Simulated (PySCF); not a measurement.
**N2O: geometry relaxation**

N2O, computed with CAM-B3LYP/def2-SVP, RKS (PySCF 2.14.0).

The geometry comes from this level: PBE0-D4/def2-TZVP symmetrised. Figures and captions count atoms from 1; the log counts them from 0 in places.

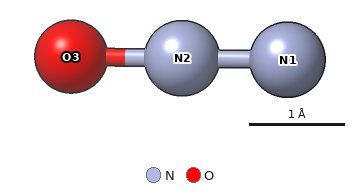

Figure 1. The structure as given in the input (ball-and-stick view, seen at a tilt; atoms are numbered from 1 in the order of the input).

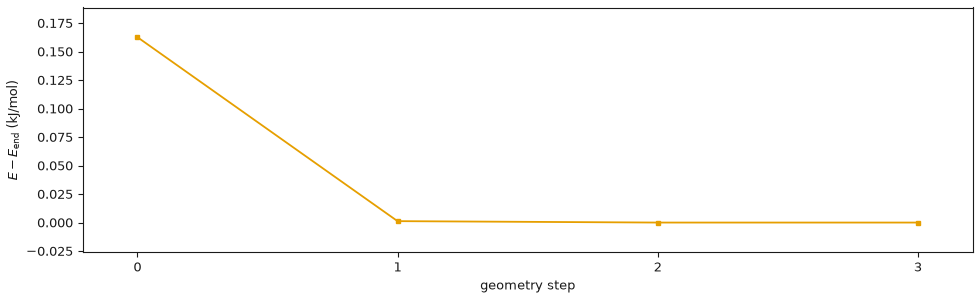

Figure 2. Progress of the relaxation, step by step (steps are counted from 0). No atom moves by more than 0.005 Å after the best rigid fit. Among the contacts that change: N1–N2 1.118 → 1.123 Å. The energy falls by 0.16 kJ/mol in 3 geometry steps. Largest force component: 0.62 eV/Å at the start, 0.00062 eV/Å at the end. (Atoms are counted from 1 in the order of the input.)

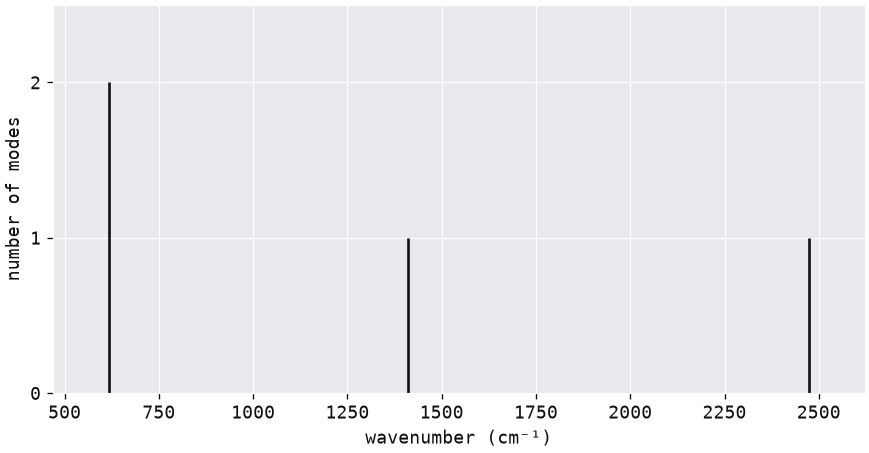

Figure 3. Harmonic vibrational wavenumbers from the force constants; neighbouring modes closer than 8 cm⁻¹ are counted in one stick. 4 modes from 617 to 2474 cm⁻¹, none imaginary.

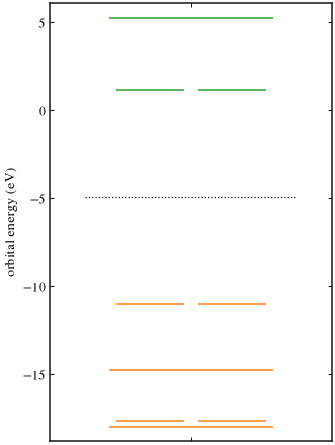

Figure 4. Orbital energies near the frontier; the dotted line parts filled from empty levels, and levels within 0.02 eV of each other stand side by side. Highest filled −11.01 eV, lowest empty 1.15 eV, 12.16 eV apart.

These pictures come from the run below.

Input (calc.py)
```python
import numpy
from pyscf import gto, dft, symm
from pyscf.hessian import thermo
from pyscf.geomopt.geometric_solver import kernel as optimise

mol = gto.M(
    atom='''
N      0.000000     0.000000    -1.136938
N      0.000000     0.000000    -0.018726
O      0.000000     0.000000     1.155664
''',
    basis='def2-svp',
    spin=0,
    charge=0,
    verbose=3,
    max_memory=1860,
)

calc0 = dft.RKS(mol)
calc0.xc = 'cam-b3lyp'
calc0.grids.level = 4
calc0.conv_tol = 1e-10
converged, mol_eq = optimise(calc0, maxsteps=60, convergence_set='GAU_TIGHT')
print('converged:', converged)
print(mol_eq.tostring())

calc0.reset(mol_eq)
mol = mol_eq
calc0.kernel()
if not calc0.converged:
    calc0 = calc0.newton().run(calc0.mo_coeff, calc0.mo_occ)
energy = calc0.e_tot
print('E = %.10f Eh' % energy)
hess = calc0.Hessian().kernel()
modes = thermo.harmonic_analysis(mol, hess)
print('frequencies (1/cm)', numpy.round(modes['freq_wavenumber'], 1))
symm.geom.TOLERANCE = 1e-3  # for the symmetry number
th = thermo.thermo(calc0, modes['freq_au'], 298.15, 101325)
thermo.dump_thermo(mol, th)
```

Run as:
```bash
OMP_NUM_THREADS=1 python calc.py
```

Output
```
#|     Arguments passed to driver run_optimizer():      |#
convergence_set           GAU_TIGHT
customengine              <pyscf.geomopt.geometric_solver.PySCFEngine object>
maxiter                   60
----------------------------------------------------------
Custom engine selected.
Bonds will be generated from interatomic distances less than 1.20 times sum of covalent radii
9 internal coordinates being used (instead of 9 Cartesians)
Internal coordinate system (atoms numbered from 1):
Distance 1-2
Distance 2-3
LinearAngleX 1-2-3
LinearAngleY 1-2-3
Translation-X 1-3
Translation-Y 1-3
Translation-Z 1-3
Rotation-A 1-3
Rotation-B 1-3
Rotation-C 1-3
<class 'geometric.internal.Distance'> : 2
<class 'geometric.internal.LinearAngle'> : 2
<class 'geometric.internal.TranslationX'> : 1
<class 'geometric.internal.TranslationY'> : 1
<class 'geometric.internal.TranslationZ'> : 1
<class 'geometric.internal.RotationA'> : 1
<class 'geometric.internal.RotationB'> : 1
<class 'geometric.internal.RotationC'> : 1
> ===== Optimization Info: ====
> Job type: Energy minimization
> Maximum number of optimization cycles: 60
> Initial / maximum trust radius (Angstrom): 0.100 / 0.300
> Convergence Criteria:
> Will converge when all 5 criteria are reached:
>  |Delta-E| < 1.00e-06
>  RMS-Grad  < 1.00e-05
>  Max-Grad  < 1.50e-05
>  RMS-Disp  < 4.00e-05
>  Max-Disp  < 6.00e-05
> === End Optimization Info ===

Geometry optimization cycle 1
Cartesian coordinates (Angstrom)
 Atom        New coordinates             dX        dY        dZ
   N   0.000000   0.000000  -1.136938    0.000000  0.000000  0.000000
   N   0.000000   0.000000  -0.018726    0.000000  0.000000  0.000000
   O   0.000000   0.000000   1.155664    0.000000  0.000000  0.000000

WARN: Mole.unit (angstrom) is changed to Bohr

converged SCF energy = -184.449178277914
--------------- RKS_Scanner gradients ---------------
         x                y                z
0 N    -0.0000000000     0.0000000000     0.0120905472
1 N    -0.0000000000    -0.0000000000    -0.0069718093
2 O    -0.0000000000     0.0000000000    -0.0051193923
----------------------------------------------
cycle 1: E = -184.449178278  dE = -184.449  norm(grad) = 0.0148659
Step    0 : Gradient = 8.583e-03/1.209e-02 (rms/max) Energy = -184.4491782779
Hessian Eigenvalues: 5.00000e-02 5.00000e-02 5.00000e-02 ... 2.50000e-01 1.18821e+00 1.59560e+00

Geometry optimization cycle 2
Cartesian coordinates (Angstrom)
 Atom        New coordinates             dX        dY        dZ
   N   0.000000  -0.000000  -1.140364    0.000000 -0.000000 -0.003426
   N   0.000000  -0.000000  -0.018142    0.000000 -0.000000  0.000584
   O   0.000000  -0.000000   1.158527    0.000000 -0.000000  0.002863
converged SCF energy = -184.449239762437
--------------- RKS_Scanner gradients ---------------
         x                y                z
0 N     0.0000000000    -0.0000000000     0.0009828027
1 N    -0.0000000000     0.0000000000    -0.0004455474
2 O    -0.0000000000     0.0000000000    -0.0005379007
----------------------------------------------
cycle 2: E = -184.449239762  dE = -6.14845e-05  norm(grad) = 0.00120572
Step    1 : Displace = 2.600e-03/3.433e-03 (rms/max) Trust = 1.000e-01 (=) Grad = 6.961e-04/9.828e-04 (rms/max) E (change) = -184.4492397624 (-6.148e-05) Quality = 1.082
Hessian Eigenvalues: 5.00000e-02 5.00000e-02 5.00000e-02 ... 2.50000e-01 1.15102e+00 1.50566e+00

Geometry optimization cycle 3
Cartesian coordinates (Angstrom)
 Atom        New coordinates             dX        dY        dZ
   N  -0.000000   0.000000  -1.140682   -0.000000  0.000000 -0.000318
   N   0.000000  -0.000000  -0.018103    0.000000 -0.000000  0.000039
   O   0.000000  -0.000000   1.158829    0.000000 -0.000000  0.000301
converged SCF energy = -184.44924023469
--------------- RKS_Scanner gradients ---------------
         x                y                z
0 N     0.0000000000    -0.0000000000    -0.0000002651
1 N     0.0000000000    -0.0000000000     0.0000325191
2 O    -0.0000000000     0.0000000000    -0.0000328976
----------------------------------------------
cycle 3: E = -184.449240235  dE = -4.72253e-07  norm(grad) = 4.62582e-05
Step    2 : Displace = 2.538e-04/3.255e-04 (rms/max) Trust = 1.414e-01 (+) Grad = 2.671e-05/3.290e-05 (rms/max) E (change) = -184.4492402347 (-4.723e-07) Quality = 1.016
Hessian Eigenvalues: 4.99990e-02 5.00000e-02 5.00000e-02 ... 2.50000e-01 1.11209e+00 1.53129e+00

Geometry optimization cycle 4
Cartesian coordinates (Angstrom)
 Atom        New coordinates             dX        dY        dZ
   N  -0.000000   0.000000  -1.140681   -0.000000  0.000000  0.000001
   N   0.000000  -0.000000  -0.018101   -0.000000  0.000000  0.000002
   O   0.000000  -0.000000   1.158846    0.000000 -0.000000  0.000017
converged SCF energy = -184.449240235244
--------------- RKS_Scanner gradients ---------------
         x                y                z
0 N     0.0000000000    -0.0000000000    -0.0000060896
1 N    -0.0000000000    -0.0000000000     0.0000120585
2 O    -0.0000000000     0.0000000000    -0.0000066123
----------------------------------------------
cycle 4: E = -184.449240235  dE = -5.5357e-10  norm(grad) = 1.50404e-05
Step    3 : Displace = 7.451e-06/1.053e-05 (rms/max) Trust = 2.000e-01 (+) Grad = 8.684e-06/1.206e-05 (rms/max) E (change) = -184.4492402352 (-5.536e-10) Quality = 1.154
Hessian Eigenvalues: 4.99990e-02 5.00000e-02 5.00000e-02 ... 2.50000e-01 1.11209e+00 1.53129e+00
Converged! =D

converged: True
N          -0.00000000        0.00000000       -1.14068097
N           0.00000000       -0.00000000       -0.01810122
O           0.00000000       -0.00000000        1.15884623
converged SCF energy = -184.449240235246
E = -184.4492402352 Eh
frequencies (1/cm) [ 617.   617.  1410.  2473.5]
temperature 298.1500 [K]
pressure 101325.00 [Pa]
Rotational constants [GHz] inf 12.76399 12.76399
Symmetry number 1
Zero-point energy (ZPE) 0.01166 [Eh]   30610.238 [J/mol]
                           tot       elec      trans        rot        vib
Entropy [J/mol/K]       219.304      0.000    155.945     59.762      3.598
Cv [J/mol/K]             29.555      0.000     12.472      8.314      8.769
Cp [J/mol/K]             37.870      0.000     20.786      8.314      8.769
Internal energy [J/mol]                      3718.434   2478.956  31421.076
Internal energy [Eh]   -184.43491  -184.44924
Enthalpy [J/mol]                             6197.391   2478.956  31421.076
Enthalpy [Eh]          -184.43397
Gibbs free energy [J/mol]                  -40297.535 -15338.989  30348.408
Gibbs free energy [Eh] -184.45887
```

Trajectory as extended XYZ (Å, eV, eV/Å), 4 frames, from step=0 to step=3
```
3
Properties=species:S:1:pos:R:3:forces:R:3 step=0 energy=-5019.11783
N     0.0000    0.0000   -1.1369    0.0000   0.0000  -0.6217
N     0.0000    0.0000   -0.0187    0.0000   0.0000   0.3585
O     0.0000    0.0000    1.1557    0.0000   0.0000   0.2632
3
Properties=species:S:1:pos:R:3:forces:R:3 step=1 energy=-5019.11951
N     0.0000    0.0000   -1.1404    0.0000   0.0000  -0.0505
N     0.0000    0.0000   -0.0181    0.0000   0.0000   0.0229
O     0.0000    0.0000    1.1585    0.0000   0.0000   0.0277
3
Properties=species:S:1:pos:R:3:forces:R:3 step=2 energy=-5019.11952
N     0.0000    0.0000   -1.1407    0.0000   0.0000   0.0000
N     0.0000    0.0000   -0.0181    0.0000   0.0000  -0.0017
O     0.0000    0.0000    1.1588    0.0000   0.0000   0.0017
3
Properties=species:S:1:pos:R:3:forces:R:3 step=3 energy=-5019.11952
N     0.0000    0.0000   -1.1407    0.0000   0.0000   0.0003
N     0.0000    0.0000   -0.0181    0.0000   0.0000  -0.0006
O     0.0000    0.0000    1.1588    0.0000   0.0000   0.0003
```

Key numbers

```tsv
quantity	value
outcome	converged
total energy	−184.449240 hartree
basis functions	42
HOMO	−11.01 eV
LUMO	1.15 eV
zero-point energy	0.011659 hartree
dipole moment	0.08 D
wavenumbers, lowest and highest	617 and 2474 cm⁻¹
hardware	1 thread of Arm Neoverse N1, 24 GiB of memory available, shared host
wall time	44 s
peak memory	0.63 GiB
```
